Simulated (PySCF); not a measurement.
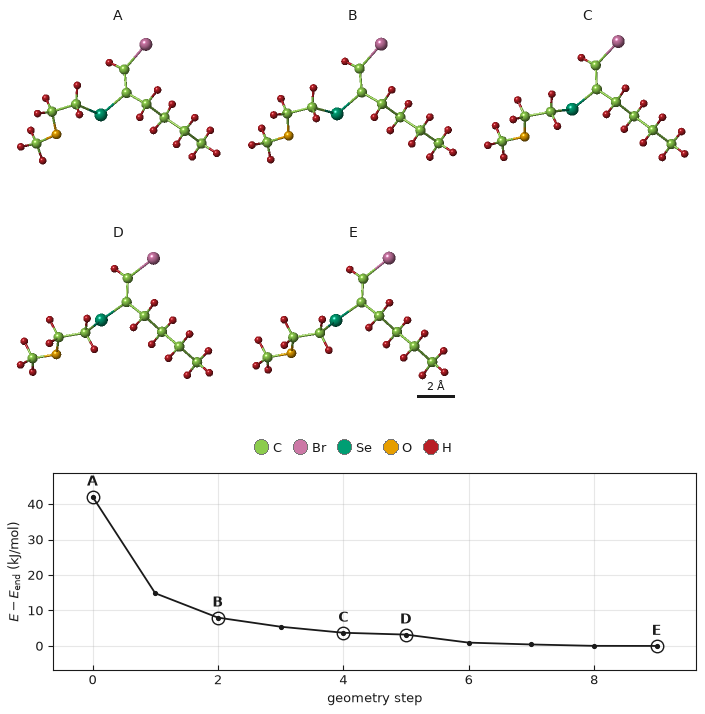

Frames of a relaxation of C₉H₁₇BrOSe, marked on the history of the run. The picture is a ball-and-stick view, seen at a tilt.

The start comes from GFN2-xTB. Its atoms were then displaced at random by about 0.01 Å.

The calculation used PBE0-D3(BJ)/def2-SVP geometry optimisation, gas phase (PySCF 2.14.0, density-fitted response routines). 

> What happens along the run?

Over 9 geometry steps the energy falls by 42.1 kJ/mol. An H atom moves most after the best rigid fit: 1.53 Å. Largest moves by element: H 1.53 Å, C 0.83 Å, Se 0.80 Å, Br 0.59 Å, O 0.31 Å. Some distances before and after: O–Se 2.650 → 3.035 Å, C–H 1.148 → 1.101 Å, C–H 1.055 → 1.102 Å, C–Se 1.962 → 1.917 Å. Bond angles that change, for instance: Se–C–C 104.0° → 109.2°, C–C–H 112.7° → 109.2°, C–C–C 109.7° → 113.0°. Among other motions, groups turn about C–Se by about 50°. The run took 12 min on 1 thread of Arm Neoverse V2, with other jobs on the host. From step 0 to 2: an H atom moves most (0.38 Å), energy −34.1 kJ/mol. From step 2 to 4: an H atom moves most (0.58 Å), energy −4.27 kJ/mol. From step 4 to 5: an H atom moves most (0.67 Å), energy −0.52 kJ/mol. From step 5 to 9: an H atom moves most (0.16 Å), energy −3.20 kJ/mol.

```csv
step,"E − E(0), kJ/mol"
0,0.00
1,-27.23
2,-34.10
3,-36.67
4,-38.37
5,-38.88
6,-41.15
7,-41.67
8,-42.06
9,-42.08
```
